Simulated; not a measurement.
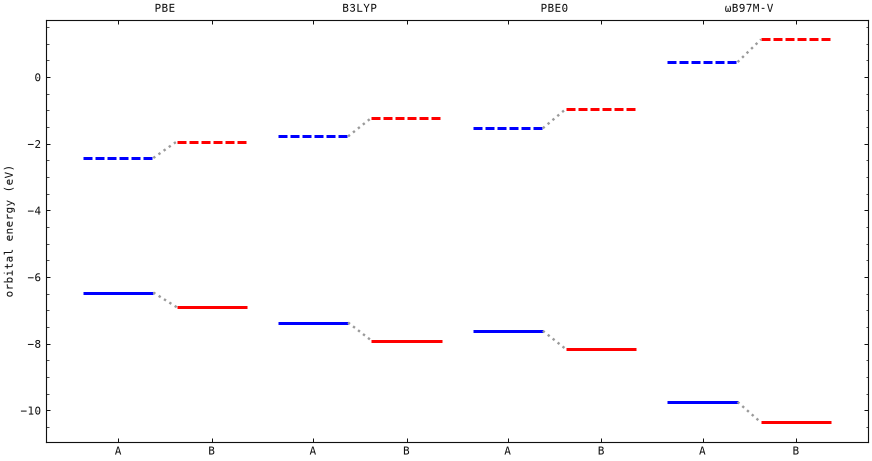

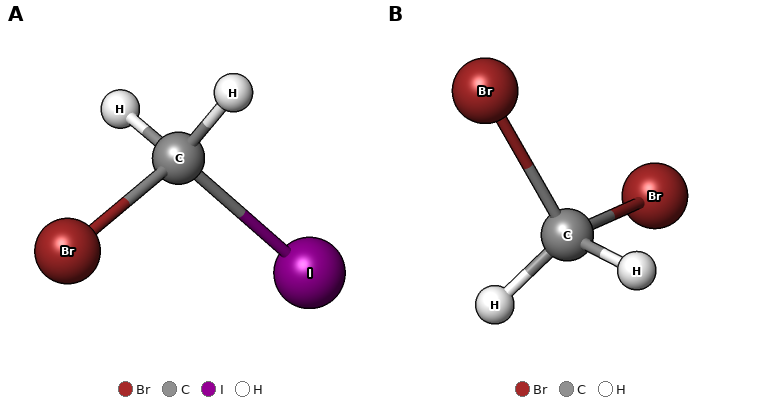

One change: A, CH₂BrI (SMILES BrCI), becomes B, CH₂Br₂ (SMILES BrCBr). I on C is replaced by Br. HOMO (solid) and LUMO (dashed) computed in def2-TZVPP at PBE0-D4/def2-TZVP geometries, both minima by their frequencies, gas phase. Empty levels above zero depend strongly on the basis.

> What does the change do to HOMO and LUMO?

PBE: the HOMO falls by 0.44 eV, the LUMO rises by 0.49 eV, and the separation goes from 4.04 to 4.97 eV. B3LYP: the HOMO falls by 0.54 eV, the LUMO rises by 0.56 eV, and the separation goes from 5.58 to 6.68 eV. PBE0: the HOMO falls by 0.56 eV, the LUMO rises by 0.59 eV, and the separation goes from 6.08 to 7.22 eV. ωB97M-V: the HOMO falls by 0.62 eV, the LUMO rises by 0.68 eV, and the separation goes from 10.20 to 11.49 eV.

> Do the functionals agree on the effect?

They agree on the direction for both levels; the HOMO shift lies between −0.62 and −0.44 eV and the LUMO shift between 0.49 and 0.68 eV, while the separations themselves differ by up to 6.5 eV between functionals.

Note: core potentials past krypton; spin-orbit coupling is left out, and with I it can shift these values.
